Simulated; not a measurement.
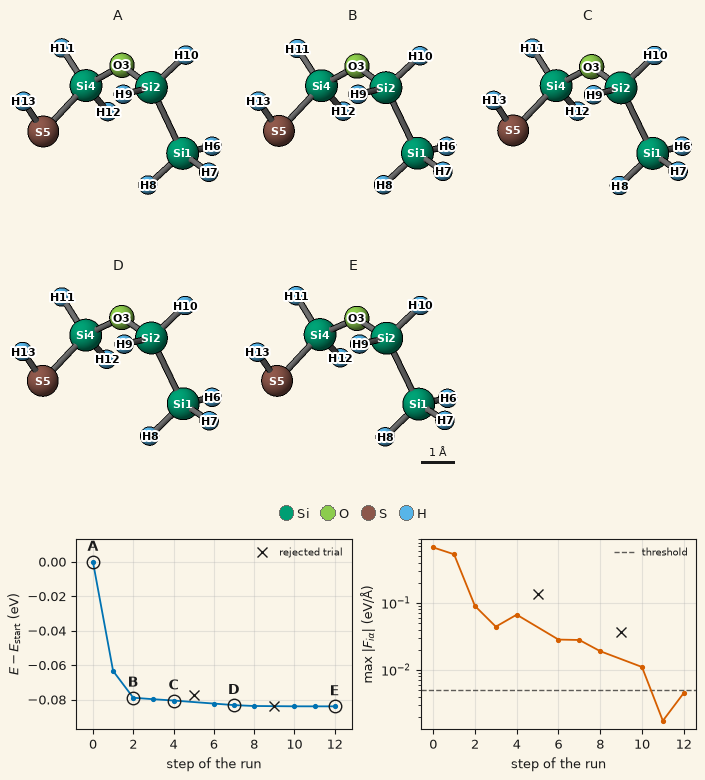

Frames of a relaxation of Si3H8SO, marked on the history of the run. Style: ball-and-stick. Shown from a free direction.

The start comes from PBE-D4/def2-SVP.

The calculation used RKS PBE0-D4/def2-TZVP.

Input file:
```yaml
crystal:
  periodic: [false, false, false]
  atoms:
    - {symbol: Si, position_ang: [-2.179628, -0.224340, 0.020321]}
    - {symbol: Si, position_ang: [-0.455308, 1.383612, 0.097419]}
    - {symbol: O, position_ang: [0.950083, 0.727651, 0.775090]}
    - {symbol: Si, position_ang: [1.764364, -0.716350, 0.547332]}
    - {symbol: S, position_ang: [1.822261, -1.286643, -1.534858]}
    - {symbol: H, position_ang: [-2.505874, -0.708439, 1.409389]}
    - {symbol: H, position_ang: [-3.419565, 0.384209, -0.582917]}
    - {symbol: H, position_ang: [-1.757712, -1.404691, -0.813672]}
    - {symbol: H, position_ang: [-0.167733, 1.907839, -1.286405]}
    - {symbol: H, position_ang: [-0.851095, 2.542712, 0.969064]}
    - {symbol: H, position_ang: [3.139666, -0.526032, 1.108502]}
    - {symbol: H, position_ang: [1.044930, -1.858857, 1.205958]}
    - {symbol: H, position_ang: [2.636113, -0.255370, -1.900323]}
basis:
  gaussian: {orbitals: def2-TZVP}
hamiltonian: {xc: pbe0, dispersion: d4}
relax: {f_tol: 0.005, max_steps: 150}
```

Run as
```bash
dft run in.yaml --threads 4 --pin off --events-out ev --progress --plain --max-ram 10444MiB
```

**What happens along the run?**

The largest moves after the best rigid fit, 0.15 Å, are those of H11 and H12. By element the largest moves are H 0.15 Å, S 0.10 Å, O 0.10 Å, Si 0.06 Å. Some distances before and after: Si2–O3 1.693 → 1.650 Å, O3–Si4 1.673 → 1.632 Å, Si4–S5 2.160 → 2.131 Å, S5–H13 1.364 → 1.344 Å. Bond angles that change, for instance: Si2–O3–Si4 133.2° → 139.2°. After 10 accepted moves (12 points after the start) the energy has fallen by 0.084 eV. The largest force component goes from 0.68 to 0.0045 eV/Å. The line search rejected the trial steps at points 5, 9 of the run, counted from 0. From step 0 to 2: H11 moves most (0.05 Å), energy −0.079 eV. From step 2 to 4: H8 moves most (0.04 Å), energy −0.002 eV. From step 4 to 7: H12 moves most (0.08 Å), energy −0.003 eV. From step 7 to 12: H12 moves most (0.07 Å), energy −0.001 eV.

| step | E − E(0), eV | largest force component, eV/Å | note |
| --- | --- | --- | --- |
| 0 | 0.0000 | 0.6772 |  |
| 1 | -0.0633 | 0.5346 |  |
| 2 | -0.0788 | 0.0904 |  |
| 3 | -0.0797 | 0.0443 |  |
| 4 | -0.0805 | 0.0669 |  |
| 5 | -0.0774 | 0.1367 | rejected |
| 6 | -0.0822 | 0.0284 |  |
| 7 | -0.0831 | 0.0280 |  |
| 8 | -0.0836 | 0.0190 |  |
| 9 | -0.0835 | 0.0367 | rejected |
| 10 | -0.0838 | 0.0111 |  |
| 11 | -0.0838 | 0.0017 |  |
| 12 | -0.0838 | 0.0045 |  |

Timing: the PBE0-D4/def2-TZVP relaxation behind this (13 atoms in its input) needed 73 s of wall time on 4 threads of Arm Neoverse V1. The host was shared, so the time is rough. The program was a development build.
